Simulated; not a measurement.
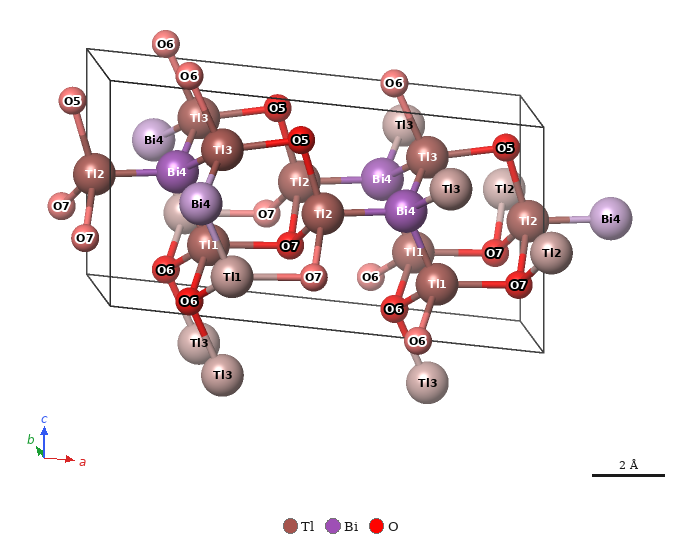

The starting structure (ball-and-stick view of the cell 2 times as large as that of the calculation, set on its symmetry axes, seen slightly off an axis; neighbours outside the cell are drawn fainter; atoms are numbered from 1 in the order of the input). An atom can appear more than once, as a periodic image. Near neighbours in the periodic cell (some may lie outside the picture): Tl has 1 Bi at 2.32 to 2.35 Å and 3 O at 2.24 to 2.37 Å; Tl has 2 Bi at 2.33 Å and 2 O at 2.24 to 2.37 Å; Bi has 4 Tl at 2.32 to 2.35 Å; O has 2 Tl at 2.24 Å; O has 3 Tl at 2.32 to 2.37 Å.

# Run report: Tl3BiO3, geometry relaxation (part 1 of 3)

The run: geometry relaxation of Tl3BiO3 (Cm, 7 atoms in the cell). Method and program: DFT, PBEsol, plane waves, PAW, no spin polarisation.

The structure was built on a prototype by a generator; it need not be a known phase. Figures and captions count atoms from 1; the log counts them from 0 in places.

## The input
```yaml
crystal:
  lattice:
    - [6.23125835, -1.85464361, 0.0]
    - [6.23125835, 1.85464361, 0.0]
    - [-0.9932262, 0.0, 6.42729729]
  atoms:
    - { symbol: Tl, position: [0.2462815, 0.2462815, 0.746516] }
    - { symbol: Tl, position: [0.509405, 0.509405, 0.488381] }
    - { symbol: Tl, position: [0.7412275, 0.7412275, 0.253186] }
    - { symbol: Bi, position: [0.318218, 0.318218, 0.43747] }
    - { symbol: O, position: [0.559721, 0.559721, 0.172654] }
    - { symbol: O, position: [0.817327, 0.817327, 0.941378] }
    - { symbol: O, position: [0.057816, 0.057816, 0.710415] }
kpoints:
  mp_grid: { grid: [6, 6, 4] }
hamiltonian:
  xc: pbesol
scf:
  occupations: { method: fermi_dirac, width: 0.03 }
relax:
  f_tol: 0.01
  cell: {}
  max_steps: 120
output:
  write_density: true
  write_potential: true
  elf: true
  volumetric_format: npy
```

Machine: 4 threads of Arm Neoverse V2, 24 GiB of memory available, shared host.

Run as:
```bash
dft run input.yaml --threads 4 --pin off --max-ram 4608MiB --backend cpu --events-out ev --progress --plain --runs-dir out
```

## What the program printed
```
Engine: dft, aarch64-unknown-linux-gnu
Pseudopotentials: kind: paw
Pseudopotential: Tl, paw, valence charge 13, recommended cutoff 420 eV (normal), Tl.paw
Pseudopotential: Bi, paw, valence charge 15, recommended cutoff 420 eV (normal), Bi.paw
Pseudopotential: O, paw, valence charge 6, recommended cutoff 420 eV (normal), O.paw
Functional definition: PBEsol
  exchange = pbesol_x
  correlation = pbesol_c
Crystal: 7 atoms, lattice volume = 148.558 Å³
Basis set: ecut = 420 eV, 2907 PW (Γ), exchange–correlation on 90×90×90 points (8 copies of the dense FFT grid, shifted against one another)
Bands: 44, of which v1, the nominal top of the filled ones, is band 36 counted from 1 (35 counted from 0)
Symmetry: 2 space group operations
Space group: Cm (ITA 8), of the structure as read, at distance tolerance 5.3e-5 Å
k-points: 47 of 144 (time reversal used)
Non-local potential: Tl, projectors of the file, l = 0: 2, l = 1: 2, l = 2: 2, l = 3: 1
Non-local potential: Bi, projectors of the file, l = 0: 2, l = 1: 2, l = 2: 2, l = 3: 2
Non-local potential: O, projectors of the file, l = 0: 2, l = 1: 2, l = 2: 1
PAW form: soft (Blöchl's): semilocal exchange-correlation on the pseudo side does not see the compensation charge
PAW frozen core: Tl, regenerated for the run's functional, and the local potential with it (the file was generated under x = pbe(κ = 0.804, μ = 0.2195149727645171), c = pbe(β = 0.06672455060314922))
PAW frozen core: Bi, regenerated for the run's functional, and the local potential with it (the file was generated under x = pbe(κ = 0.804, μ = 0.2195149727645171), c = pbe(β = 0.06672455060314922))
PAW frozen core: O, regenerated for the run's functional, and the local potential with it (the file was generated under x = pbe(κ = 0.804, μ = 0.2195149727645171), c = pbe(β = 0.06672455060314922))
PAW one-centre angular grid: Tl, 590 points (default); XC on 64 Gauss nodes
PAW one-centre angular grid: Bi, 590 points (default); XC on 64 Gauss nodes
PAW one-centre angular grid: O, 110 points (default); XC on 64 Gauss nodes
Initial density: superposition of atomic densities (neutral atoms: chi_scale 0, normalization atom), corrected by the library's trained network
Initial wavefunctions: pseudopotential atomic-orbital guess
Functional: x = pbesol(κ = 0.804, μ = 0.12345679012345678), c = pbesol(β = 0.046)
SCF iter   1: F=—  HF=-47797.169252 eV  |F-HF|=—  |Δ(HF+E_count)|=         —  Δρ=1.50e-2  dr2=3.97e-1  ethr=1.77e-3  ⟨swp⟩=8.7  Hψ=10560  notcnv=0  defer=17
preconditioner: auto → LDOS  [metal: Δε(μ)=0.014 eV  Ē_g=15.060 eV  σ=0.030 eV  W_gap=0.11  n_scr=40 (ndim 8)  ℏωp=25.9 eV  f_vac=0.135  D(μ)=1.98/eV (n_scr^D=8)  β→1.0]
SCF iter   2: F=—  HF=-47797.154665 eV  |F-HF|=—  |Δ(HF+E_count)|=   1.46e-2  Δρ=1.40e-2  dr2=2.67e-1  ethr=5.51e-4  ⟨swp⟩=2.3  Hψ=4189  notcnv=0  defer=117
SCF iter   3: F=—  HF=-47797.103324 eV  |F-HF|=—  |Δ(HF+E_count)|=   5.13e-2  Δρ=2.19e-3  dr2=9.67e-3  ethr=3.71e-4  ⟨swp⟩=2.0  Hψ=3398  notcnv=0  defer=117
SCF iter   4: F=—  HF=-47797.102334 eV  |F-HF|=—  |Δ(HF+E_count)|=   9.90e-4  Δρ=1.23e-3  dr2=3.47e-3  ethr=1.34e-5  ⟨swp⟩=2.1  Hψ=2857  notcnv=0  defer=117
SCF iter   5: F=—  HF=-47797.101848 eV  |F-HF|=—  |Δ(HF+E_count)|=   4.86e-4  Δρ=3.85e-4  dr2=2.10e-4  ethr=4.82e-6  ⟨swp⟩=2.3  Hψ=2700  notcnv=0  defer=117
SCF iter   6: F=—  HF=-47797.101838 eV  |F-HF|=—  |Δ(HF+E_count)|=   1.01e-5  Δρ=1.23e-4  dr2=1.96e-5  ethr=2.92e-7  ⟨swp⟩=2.0  Hψ=3237  notcnv=0  defer=117
SCF iter   7: F=—  HF=-47797.101826 eV  |F-HF|=—  |Δ(HF+E_count)|=   1.15e-5  Δρ=3.15e-5  dr2=1.77e-6  ethr=2.73e-8  ⟨swp⟩=2.0  Hψ=3379  notcnv=0  defer=117
SCF iter   8: F=-47797.101827 eV  HF=-47797.101827 eV  |F-HF|=1.84e-8  |Δ(HF+E_count)|=   3.61e-7  Δρ=8.21e-6  dr2=7.61e-8  ethr=1.39e-10  ⟨swp⟩=8.7  Hψ=17141  notcnv=0
SCF 1 converged in 8 iterations: F = -47797.101827 eV  dr2 = 7.61e-8
  greatest PAW one-centre occupation: 0.988 electrons in one spin orbital (limit 2), on the Bi atom at site 3 (counted from 0), in its partial waves of l = 2
relax step   1: F+E_penalty+E_count = -47797.10182662 eV  Δ(F+E_penalty+E_count) = +0.000e0 eV  max|allowed force component| = 1.017e1 eV/Å  Δτ_max = 0.0000 Å  P = +24.154 GPa  Ω = 148.558 Å³  (8 SCF iters, dr2 threshold 1.00e-7 eV, accepted)
Crystal: 7 atoms, lattice volume = 154.964 Å³
Basis set: ecut = 420 eV, 3011 PW (Γ), exchange–correlation on 90×90×90 points (8 copies of the dense FFT grid, shifted against one another)
Initial density: handed on by an earlier stage of this run
Initial wavefunctions: those handed on with the density
iter 1 solved again at ethr=1.44e-3 eV; its pass at ethr=3.10e-3 eV (dr2=1.04e0 eV) is discarded
SCF iter   1: F=—  HF=-47801.927745 eV  |F-HF|=—  |Δ(HF+E_count)|=         —  Δρ=2.21e-2  dr2=1.04e0  ethr=1.44e-3  ⟨swp⟩=1.4  Hψ=11364  notcnv=0
preconditioner: auto → LDOS  [metal: Δε(μ)=0.065 eV  Ē_g=14.736 eV  σ=0.030 eV  W_gap=0.43  n_scr=40 (ndim 8)  ℏωp=25.3 eV  f_vac=0.140  D(μ)=1.26/eV (n_scr^D=4)  β→1.0]
SCF iter   2: F=—  HF=-47801.923188 eV  |F-HF|=—  |Δ(HF+E_count)|=   4.56e-3  Δρ=1.97e-2  dr2=1.07e0  ethr=1.44e-3  ⟨swp⟩=4.0  Hψ=5071  notcnv=0  defer=12
SCF iter   3: F=—  HF=-47801.668062 eV  |F-HF|=—  |Δ(HF+E_count)|=   2.55e-1  Δρ=1.83e-3  dr2=6.81e-3  ethr=1.44e-3  ⟨swp⟩=2.9  Hψ=4049  notcnv=0  defer=97
SCF iter   4: F=—  HF=-47801.667330 eV  |F-HF|=—  |Δ(HF+E_count)|=   7.32e-4  Δρ=7.69e-4  dr2=1.38e-3  ethr=9.46e-6  ⟨swp⟩=2.0  Hψ=3817  notcnv=0  defer=97
SCF iter   5: F=—  HF=-47801.667033 eV  |F-HF|=—  |Δ(HF+E_count)|=   2.98e-4  Δρ=2.32e-4  dr2=1.35e-4  ethr=1.91e-6  ⟨swp⟩=2.0  Hψ=3661  notcnv=0  defer=97
SCF iter   6: F=—  HF=-47801.666996 eV  |F-HF|=—  |Δ(HF+E_count)|=   3.63e-5  Δρ=5.84e-5  dr2=4.17e-6  ethr=1.88e-7  ⟨swp⟩=2.0  Hψ=3704  notcnv=0  defer=97
SCF iter   7: F=-47801.666997 eV  HF=-47801.666997 eV  |F-HF|=5.51e-8  |Δ(HF+E_count)|=   3.85e-7  Δρ=1.89e-5  dr2=5.02e-7  ethr=9.72e-10  ⟨swp⟩=10.6  Hψ=16929  notcnv=0
SCF 2 converged in 7 iterations: F = -47801.666997 eV  dr2 = 5.02e-7
  greatest PAW one-centre occupation: 0.987 electrons in one spin orbital (limit 2), on the Bi atom at site 3 (counted from 0), in its partial waves of l = 2
relax step   2: F+E_penalty+E_count = -47801.66699677 eV  Δ(F+E_penalty+E_count) = -4.565e0 eV  max|allowed force component| = 5.101e0 eV/Å  Δτ_max = 0.1950 Å  P = +11.475 GPa  Ω = 154.964 Å³  energy of the carried Pulay correction = -1.224e-2 eV  (7 SCF iters, dr2 threshold 7.00e-7 eV, accepted)
[... from here on the SCF iterations and repeated set-up lines of each step are left out, up to the last step ...]
SCF 3 converged in 7 iterations: F = -47804.063300 eV  dr2 = 3.91e-7
relax step   3: F+E_penalty+E_count = -47804.06330049 eV  Δ(F+E_penalty+E_count) = -2.396e0 eV  max|allowed force component| = 1.411e0 eV/Å  Δτ_max = 0.1947 Å  P = +6.123 GPa  Ω = 163.725 Å³  energy of the carried Pulay correction = -2.817e-2 eV  (7 SCF iters, dr2 threshold 7.00e-7 eV, accepted)
SCF 4 converged in 8 iterations: F = -47804.800722 eV  dr2 = 6.70e-8
relax step   4: F+E_penalty+E_count = -47804.80072249 eV  Δ(F+E_penalty+E_count) = -7.374e-1 eV  max|allowed force component| = 8.059e-1 eV/Å  Δτ_max = 0.1712 Å  P = +1.871 GPa  Ω = 176.686 Å³  energy of the carried Pulay correction = -5.017e-2 eV  (8 SCF iters, dr2 threshold 7.00e-7 eV, accepted)
SCF 5 converged in 8 iterations: F = -47805.055944 eV  dr2 = 1.57e-7
relax step   5: F+E_penalty+E_count = -47805.05594365 eV  Δ(F+E_penalty+E_count) = -2.552e-1 eV  max|allowed force component| = 5.589e-1 eV/Å  Δτ_max = 0.1949 Å  P = +0.138 GPa  Ω = 186.388 Å³  energy of the carried Pulay correction = -6.554e-2 eV  (8 SCF iters, dr2 threshold 7.00e-7 eV, accepted)
SCF 6 converged in 7 iterations: F = -47805.117736 eV  dr2 = 1.55e-7
relax step   6: F+E_penalty+E_count = -47805.11773575 eV  Δ(F+E_penalty+E_count) = -6.179e-2 eV  max|allowed force component| = 2.849e-1 eV/Å  Δτ_max = 0.0956 Å  P = -1.150 GPa  Ω = 191.075 Å³  energy of the carried Pulay correction = -7.265e-2 eV  (7 SCF iters, dr2 threshold 7.00e-7 eV, accepted)
SCF 7 converged in 7 iterations: F = -47805.174443 eV  dr2 = 7.51e-8
relax step   7: F+E_penalty+E_count = -47805.17444260 eV  Δ(F+E_penalty+E_count) = -5.671e-2 eV  max|allowed force component| = 2.435e-1 eV/Å  Δτ_max = 0.1002 Å  P = -0.596 GPa  Ω = 189.366 Å³  energy of the carried Pulay correction = -7.008e-2 eV  (7 SCF iters, dr2 threshold 7.00e-7 eV, accepted)
SCF 8 converged in 9 iterations: F = -47805.213206 eV  dr2 = 6.52e-7
relax step   8: F+E_penalty+E_count = -47805.21320554 eV  Δ(F+E_penalty+E_count) = -3.876e-2 eV  max|allowed force component| = 1.796e-1 eV/Å  Δτ_max = 0.1051 Å  P = -0.213 GPa  Ω = 185.672 Å³  energy of the carried Pulay correction = -6.444e-2 eV  (9 SCF iters, dr2 threshold 7.00e-7 eV, accepted)
SCF 9 converged in 10 iterations: F = -47805.243417 eV  dr2 = 1.62e-7
relax step   9: F+E_penalty+E_count = -47805.24341711 eV  Δ(F+E_penalty+E_count) = -3.021e-2 eV  max|allowed force component| = 2.132e-1 eV/Å  Δτ_max = 0.1214 Å  P = -0.257 GPa  Ω = 181.865 Å³  energy of the carried Pulay correction = -5.849e-2 eV  (10 SCF iters, dr2 threshold 7.00e-7 eV, accepted)
SCF 10 converged in 10 iterations: F = -47805.316419 eV  dr2 = 2.75e-7
relax step  10: F+E_penalty+E_count = -47805.31641946 eV  Δ(F+E_penalty+E_count) = -7.300e-2 eV  max|allowed force component| = 3.210e-1 eV/Å  Δτ_max = 0.1996 Å  P = +0.321 GPa  Ω = 173.849 Å³  energy of the carried Pulay correction = -4.550e-2 eV  (10 SCF iters, dr2 threshold 7.00e-7 eV, accepted)
SCF 11 converged in 10 iterations: F = -47805.449965 eV  dr2 = 1.65e-7
relax step  11: F+E_penalty+E_count = -47805.44996502 eV  Δ(F+E_penalty+E_count) = -1.335e-1 eV  max|allowed force component| = 2.981e-1 eV/Å  Δτ_max = 0.1984 Å  P = -0.711 GPa  Ω = 170.906 Å³  energy of the carried Pulay correction = -4.058e-2 eV  (10 SCF iters, dr2 threshold 7.00e-7 eV, accepted)
SCF 12 converged in 7 iterations: F = -47805.656013 eV  dr2 = 2.03e-7
relax step  12: F+E_penalty+E_count = -47805.65601294 eV  Δ(F+E_penalty+E_count) = -2.060e-1 eV  max|allowed force component| = 5.351e-1 eV/Å  Δτ_max = 0.1956 Å  P = -0.634 GPa  Ω = 164.958 Å³  energy of the carried Pulay correction = -3.034e-2 eV  (7 SCF iters, dr2 threshold 7.00e-7 eV, accepted)
SCF 13 converged in 7 iterations: F = -47805.922418 eV  dr2 = 3.41e-7
relax step  13: F+E_penalty+E_count = -47805.92241763 eV  Δ(F+E_penalty+E_count) = -2.664e-1 eV  max|allowed force component| = 9.862e-1 eV/Å  Δτ_max = 0.1948 Å  P = -0.294 GPa  Ω = 159.418 Å³  energy of the carried Pulay correction = -2.045e-2 eV  (7 SCF iters, dr2 threshold 7.00e-7 eV, accepted)
SCF 14 converged in 7 iterations: F = -47806.194051 eV  dr2 = 5.56e-7
relax step  14: F+E_penalty+E_count = -47806.19405093 eV  Δ(F+E_penalty+E_count) = -2.716e-1 eV  max|allowed force component| = 8.533e-1 eV/Å  Δτ_max = 0.1954 Å  P = +0.834 GPa  Ω = 153.795 Å³  energy of the carried Pulay correction = -1.005e-2 eV  (7 SCF iters, dr2 threshold 7.00e-7 eV, accepted)
SCF 15 converged in 8 iterations: F = -47806.614601 eV  dr2 = 1.94e-7
relax step  15: F+E_penalty+E_count = -47806.61460056 eV  Δ(F+E_penalty+E_count) = -4.205e-1 eV  max|allowed force component| = 5.993e-1 eV/Å  Δτ_max = 0.1948 Å  P = +0.449 GPa  Ω = 149.088 Å³  energy of the carried Pulay correction = -1.035e-3 eV  (8 SCF iters, dr2 threshold 7.00e-7 eV, accepted)
SCF 16 converged in 8 iterations: F = -47807.112035 eV  dr2 = 3.15e-7
relax step  16: F+E_penalty+E_count = -47807.11203507 eV  Δ(F+E_penalty+E_count) = -4.974e-1 eV  max|allowed force component| = 9.537e-1 eV/Å  Δτ_max = 0.1949 Å  P = +1.353 GPa  Ω = 146.003 Å³  energy of the carried Pulay correction = +5.029e-3 eV  (8 SCF iters, dr2 threshold 7.00e-7 eV, accepted)
SCF 17 converged in 10 iterations: F = -47807.633679 eV  dr2 = 4.51e-8
relax step  17: F+E_penalty+E_count = -47807.63367935 eV  Δ(F+E_penalty+E_count) = -5.216e-1 eV  max|allowed force component| = 9.773e-1 eV/Å  Δτ_max = 0.1945 Å  P = +3.001 GPa  Ω = 144.378 Å³  energy of the carried Pulay correction = +8.275e-3 eV  (10 SCF iters, dr2 threshold 7.00e-7 eV, accepted)
SCF 18 converged in 9 iterations: F = -47807.968924 eV  dr2 = 1.23e-7
relax step  18: F+E_penalty+E_count = -47807.96892433 eV  Δ(F+E_penalty+E_count) = -3.352e-1 eV  max|allowed force component| = 6.458e-1 eV/Å  Δτ_max = 0.1949 Å  P = +1.309 GPa  Ω = 147.214 Å³  energy of the carried Pulay correction = +2.634e-3 eV  (9 SCF iters, dr2 threshold 7.00e-7 eV, accepted)
SCF 19 converged in 9 iterations: F = -47808.140090 eV  dr2 = 1.61e-7
relax step  19: F+E_penalty+E_count = -47808.14009033 eV  Δ(F+E_penalty+E_count) = -1.712e-1 eV  max|allowed force component| = 9.651e-1 eV/Å  Δτ_max = 0.1988 Å  P = +0.358 GPa  Ω = 152.710 Å³  energy of the carried Pulay correction = -7.993e-3 eV  (9 SCF iters, dr2 threshold 7.00e-7 eV, accepted)
SCF 20 converged in 9 iterations: F = -47808.207948 eV  dr2 = 1.46e-7
relax step  20: F+E_penalty+E_count = -47808.20794786 eV  Δ(F+E_penalty+E_count) = -6.786e-2 eV  max|allowed force component| = 5.445e-1 eV/Å  Δτ_max = 0.2000 Å  P = +0.143 GPa  Ω = 151.959 Å³  energy of the carried Pulay correction = -6.563e-3 eV  (9 SCF iters, dr2 threshold 7.00e-7 eV, accepted)
SCF 21 converged in 7 iterations: F = -47808.231331 eV  dr2 = 1.74e-7
relax step  21: F+E_penalty+E_count = -47808.23133103 eV  Δ(F+E_penalty+E_count) = -2.338e-2 eV  max|allowed force component| = 1.665e-1 eV/Å  Δτ_max = 0.0420 Å  P = -0.494 GPa  Ω = 152.049 Å³  energy of the carried Pulay correction = -6.735e-3 eV  (7 SCF iters, dr2 threshold 7.00e-7 eV, accepted)
SCF 22 converged in 9 iterations: F = -47808.231981 eV  dr2 = 1.39e-7
relax step  22: F+E_penalty+E_count = -47808.23198087 eV  Δ(F+E_penalty+E_count) = -6.498e-4 eV  max|allowed force component| = 2.856e-1 eV/Å  Δτ_max = 0.1379 Å  P = +0.334 GPa  Ω = 151.320 Å³  energy of the carried Pulay correction = -5.343e-3 eV  (9 SCF iters, dr2 threshold 7.00e-7 eV, rejected (line search))
SCF 23 converged in 12 iterations: F = -47808.250339 eV  dr2 = 1.25e-11
relax step  23: F+E_penalty+E_count = -47808.25033853 eV  Δ(F+E_penalty+E_count) = -1.901e-2 eV  max|allowed force component| = 5.222e-2 eV/Å  Δτ_max = 0.0860 Å  P = +0.052 GPa  Ω = 150.536 Å³  energy of the carried Pulay correction = -3.836e-3 eV  (12 SCF iters, accepted)
SCF 24 converged in 8 iterations: F = -47808.251049 eV  dr2 = 1.48e-7
relax step  24: F+E_penalty+E_count = -47808.25104873 eV  Δ(F+E_penalty+E_count) = -7.102e-4 eV  max|allowed force component| = 4.972e-2 eV/Å  Δτ_max = 0.0239 Å  P = +0.014 GPa  Ω = 150.245 Å³  energy of the carried Pulay correction = -3.275e-3 eV  (8 SCF iters, dr2 threshold 2.78e-7 eV, accepted)
SCF 25 converged in 8 iterations: F = -47808.251294 eV  dr2 = 9.16e-8
relax step  25: F+E_penalty+E_count = -47808.25129355 eV  Δ(F+E_penalty+E_count) = -2.448e-4 eV  max|allowed force component| = 5.968e-2 eV/Å  Δτ_max = 0.0299 Å  P = -0.091 GPa  Ω = 150.605 Å³  energy of the carried Pulay correction = -3.968e-3 eV  (8 SCF iters, dr2 threshold 1.54e-7 eV, accepted)
SCF 26 converged in 6 iterations: F = -47808.252379 eV  dr2 = 1.44e-7
relax step  26: F+E_penalty+E_count = -47808.25237925 eV  Δ(F+E_penalty+E_count) = -1.086e-3 eV  max|allowed force component| = 1.030e-2 eV/Å  Δτ_max = 0.0095 Å  P = -0.014 GPa  Ω = 150.454 Å³  energy of the carried Pulay correction = -3.678e-3 eV  (6 SCF iters, dr2 threshold 2.23e-7 eV, accepted)
SCF 27 converged in 8 iterations: F = -47808.252486 eV  dr2 = 3.20e-9
```

The PBEsol relaxation behind this (7 atoms in its input) needed 4.5 min of wall time on 4 threads of Arm Neoverse V2. The machine was shared with other jobs. The program was a development build.
